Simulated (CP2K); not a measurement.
**C3H9BS (BMe2(SMe)): GFN2-xTB**

Aim: the vertical ionisation energy of C3H9BS (BMe2(SMe)) at GFN2-xTB, from 2 runs. 

The calculation is run with CP2K 2026.2.

2 further runs of the same task are left out: 1 that didn't finish, 1 set aside as unsound or not needed.

## (1) The structure to begin with

C3H9BS has 14 atoms, charge 0, and is taken as a singlet. As SMILES, `CSB(C)C`. The coordinates come from a GFN2-xTB relaxation.

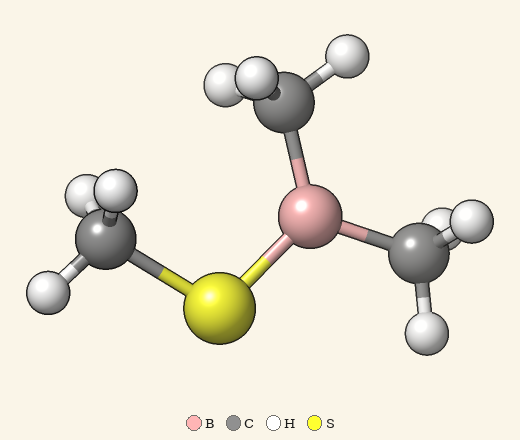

Viewed from a chosen angle; boron pink, carbon grey, hydrogen white, sulfur yellow.

## (2) Energy and gradient at GFN2-xTB

File qs.inp:

```
&GLOBAL
  PROJECT qs
  RUN_TYPE ENERGY_FORCE
  PRINT_LEVEL MEDIUM
&END GLOBAL

&FORCE_EVAL
  METHOD QS
  &DFT
    CHARGE 0
    MULTIPLICITY 1
    &QS
      METHOD XTB
      EPS_DEFAULT 1.0E-10
      &XTB
        GFN_TYPE TBLITE
        &TBLITE
          METHOD GFN2
        &END TBLITE
        CHECK_ATOMIC_CHARGES F
      &END XTB
    &END QS
    # cluster boundary conditions
    &POISSON
      PERIODIC NONE
      POISSON_SOLVER ANALYTIC
    &END POISSON
    &SCF
      SCF_GUESS ATOMIC
      EPS_SCF 1.0E-06
      MAX_SCF 150
      ADDED_MOS 4
      &DIAGONALIZATION
        ALGORITHM STANDARD
      &END DIAGONALIZATION
      &MIXING
        METHOD DIRECT_P_MIXING
        ALPHA 0.4
      &END MIXING
      &SMEAR ON
        METHOD FERMI_DIRAC
        ELECTRONIC_TEMPERATURE [K] 300
      &END SMEAR
    &END SCF
    # extra output
    &PRINT
      &MOMENTS
        PERIODIC F
        REFERENCE COM
        MAX_MOMENT 1
      &END MOMENTS
      &MO ON
        ENERGIES T
        OCCUPATION_NUMBERS T
        NDIGITS 6
        &EACH
          QS_SCF 0
        &END EACH
        ADD_LAST NUMERIC
      &END MO
      &HIRSHFELD OFF
      &END HIRSHFELD
    &END PRINT
  &END DFT
  &SUBSYS
    &CELL
      ABC [angstrom] 20.7 20.5 19.9
      PERIODIC NONE
    &END CELL
    &COORD
      B     10.621495    10.490425    10.151405
      C     12.026595    10.769155    10.819995
      H     12.505055    11.638465    10.369675
      H     12.718325     9.933875    10.738645
      H     11.914555    11.003635    11.878185
      C      9.474375    11.579295    10.178175
      H      9.783705    12.495275    10.676825
      H      8.585415    11.214235    10.694725
      H      9.149155    11.851545     9.173105
      S     10.387985     8.907975     9.374905
      C      8.678845     8.952645     8.730375
      H      7.981675     9.074225     9.552365
      H      8.505395     8.004725     8.233715
      H      8.576245     9.767175     8.021815
    &END COORD
  &END SUBSYS
  # extra output
  &PRINT
    &FORCES ON
    &END FORCES
  &END PRINT
&END FORCE_EVAL
```

The run is started by

```bash
$ OMP_NUM_THREADS=1 cp2k.psmp -i qs.inp > qs.out 2>&1
```

The program printed:

```text
CP2K| version string:                                       CP2K version 2026.2
[...]
 GLOBAL| Method name                                                        CP2K
[...]
 GLOBAL| Run type                                                   ENERGY_FORCE
[...]
                             - Atoms:                                         14
[...]
                             - Spherical basis functions:                     34
[...]
 Number of electrons:                                                         30
[...]
  *** SCF run converged in    17 steps ***
[...]
  Fermi energy:                                                -0.25108152075694
[...]
 TB_DIPOLE| Moment [Debye]         -0.98008366       0.54889628      -0.14177430
 TB_DIPOLE| Derivative [a.u.]       0.00000000       0.00000000       0.00000000
[...]
 ENERGY| Total FORCE_EVAL ( QS ) energy [hartree]            -15.497559879541781
 FORCES| Atomic forces [hartree/bohr]
 FORCES|   Atom     x               y               z               |f|
 FORCES|      1 -3.75880771E-06 -5.40154134E-06  4.66131342E-05   4.70753605E-05
 FORCES|      2 -3.53494787E-07 -3.71079839E-06 -2.81236532E-05   2.83696115E-05
 FORCES|      3  1.71265126E-05  4.42610262E-05 -2.26477618E-05   5.25859010E-05
 FORCES|      4  1.22480589E-05 -2.93528923E-05 -8.10777266E-06   3.28229068E-05
 FORCES|      5 -1.15330384E-05  7.05704405E-07  3.54661479E-05   3.73008933E-05
 FORCES|      6 -2.15836785E-04  1.17003718E-04 -1.05882481E-05   2.45738680E-04
 FORCES|      7 -1.16531710E-04 -2.34932926E-04 -1.15731598E-04   2.86647732E-04
 FORCES|      8  2.24082503E-04  1.39908738E-04 -1.65931112E-04   3.11962429E-04
 FORCES|      9  8.86553988E-05 -1.57658958E-05  2.96661002E-04   3.10025956E-04
 FORCES|     10 -3.80105717E-05  5.19287144E-06 -3.68606654E-05   5.32022380E-05
 FORCES|     11  2.59704981E-04  1.06774390E-05  1.77892764E-04   3.14970666E-04
 FORCES|     12 -1.65470491E-04  7.29489951E-05  2.70995439E-04   3.25792215E-04
 FORCES|     13 -4.94840845E-05 -3.97476080E-04 -1.60814982E-04   4.31621787E-04
[...]
```

It took 0.48 s on 1 thread of Arm Neoverse N1, shared host; peak memory 0.14 GiB.

## (3) The doublet cation, same level

File run.inp:

```
&global
   project run
   run_type ENERGY_FORCE
   print_level MEDIUM
&end global

&force_eval
   method Quickstep
   &dft
      charge 1
      multiplicity 2
      uks T
      ! Quickstep
      &qs
         method XTB
         eps_default 1.0E-10
         &xtb
            gfn_type TBLITE
            &tblite
               method GFN2
            &end tblite
            check_atomic_charges F
         &end xtb
      &end qs
      &poisson
         periodic NONE
         poisson_solver ANALYTIC
      &end poisson
      &scf
         scf_guess ATOMIC
         eps_scf 1.0E-06
         max_scf 150
         added_mos 2
         &diagonalization
            algorithm STANDARD
         &end diagonalization
         &mixing
            method DIRECT_P_MIXING
            alpha 0.4
         &end mixing
         &smear ON
            method FERMI_DIRAC
            electronic_temperature [K] 300
         &end smear
      &end scf
      &print
         &moments
            periodic F
            reference COM
            max_moment 1
         &end moments
         &mo ON
            energies T
            occupation_numbers T
            ndigits 6
            &each
               qs_scf 0
            &end each
            add_last NUMERIC
         &end mo
         &hirshfeld OFF
         &end hirshfeld
      &end print
   &end dft
   &subsys
      ! vacuum box
      &cell
         abc [angstrom] 20.7 20.5 19.9
         periodic NONE
      &end cell
      &coord
         B     10.621495    10.490425    10.151405
         C     12.026595    10.769155    10.819995
         H     12.505055    11.638465    10.369675
         H     12.718325     9.933875    10.738645
         H     11.914555    11.003635    11.878185
         C      9.474375    11.579295    10.178175
         H      9.783705    12.495275    10.676825
         H      8.585415    11.214235    10.694725
         H      9.149155    11.851545     9.173105
         S     10.387985     8.907975     9.374905
         C      8.678845     8.952645     8.730375
         H      7.981675     9.074225     9.552365
         H      8.505395     8.004725     8.233715
         H      8.576245     9.767175     8.021815
      &end coord
   &end subsys
   &print
      &forces ON
      &end forces
   &end print
&end force_eval
```

The run is started by

```bash
$ OMP_NUM_THREADS=1 cp2k.psmp run.inp > run.out
```

The program printed:

```text
CP2K| version string:                                       CP2K version 2026.2
[...]
 GLOBAL| Method name                                                        CP2K
[...]
 GLOBAL| Run type                                                   ENERGY_FORCE
[...]
                             - Atoms:                                         14
[...]
                             - Spherical basis functions:                     34
[...]
 Number of electrons:                                                         15
[...]
  *** SCF run converged in    21 steps ***
[...]
  Fermi energy:                                                -0.59269133628899
[...]
 TB_DIPOLE| Moment [Debye]         -1.01309449       0.00044128      -0.38374803
 TB_DIPOLE| Derivative [a.u.]       0.00000000       0.00000000       0.00000000
[...]
 ENERGY| Total FORCE_EVAL ( QS ) energy [hartree]            -15.011337936909854
 FORCES| Atomic forces [hartree/bohr]
 FORCES|   Atom     x               y               z               |f|
 FORCES|      1  1.00087272E-02  3.34350922E-02  1.83676594E-02   3.94392054E-02
 FORCES|      2 -1.25713595E-02 -8.67728325E-03 -8.40172629E-03   1.74333970E-02
 FORCES|      3  6.23579612E-04  1.92210223E-03  2.04505063E-03   2.87498880E-03
 FORCES|      4  1.73126472E-03 -1.60015666E-04  6.32647436E-04   1.85016900E-03
 FORCES|      5  1.34005642E-03  2.55087998E-03  5.28589104E-04   2.92953005E-03
 FORCES|      6  4.82971006E-03 -5.39612529E-03 -8.21924776E-04   7.28833505E-03
 FORCES|      7  4.75225195E-05 -1.23410620E-03 -3.77666731E-04   1.29147538E-03
 FORCES|      8 -1.66815293E-04  5.67612919E-04 -4.19097022E-04   7.25020055E-04
 FORCES|      9 -5.70404034E-04  1.90327866E-04  5.73523860E-04   8.30972368E-04
 FORCES|     10 -1.56876108E-02 -1.94976847E-02 -1.46207422E-02   2.89832183E-02
 FORCES|     11  1.28588328E-02 -5.36779870E-03  2.54724819E-03   1.41651444E-02
 FORCES|     12 -7.09493910E-04  1.19411168E-03  9.23720746E-04   1.66809602E-03
 FORCES|     13 -1.37587193E-03 -1.23726720E-03 -9.49193834E-04   2.07962079E-03
[...]
```

Wall time 0.57 s (1 thread of Arm Neoverse N1, shared host); peak memory 0.14 GiB.

## (4) What came out

At GFN2-xTB:

| quantity | value |
| --- | --- |
| singlet C3H9BS: total energy | -15.49756 Eh |
| singlet C3H9BS: dipole moment (from atomic charges alone) | 1.13 D |
| singlet C3H9BS: HOMO energy | -10.20 eV |
| singlet C3H9BS: LUMO energy | -5.94 eV |
| singlet C3H9BS: HOMO–LUMO gap | 4.26 eV |
| singlet C3H9BS: largest force on an atom | 0.022 eV/Å |
| doublet cation: total energy | -15.01134 Eh |
| doublet cation: HOMO energy (highest over α and β) | -16.18 eV |
| doublet cation: LUMO energy (lowest over α and β) | -16.08 eV |
| doublet cation: largest force on an atom | 2.028 eV/Å |
| vertical ionisation energy (to the doublet cation) | 13.231 eV |

The vertical ionisation energy comes to 13.23 eV (1277 kJ/mol). xTB total energies overstate such differences by several eV unless an empirical shift is taken off; none is applied here. The dipole (singlet C3H9BS) comes from point charges on the atoms alone, without atomic dipoles, so it is partial.
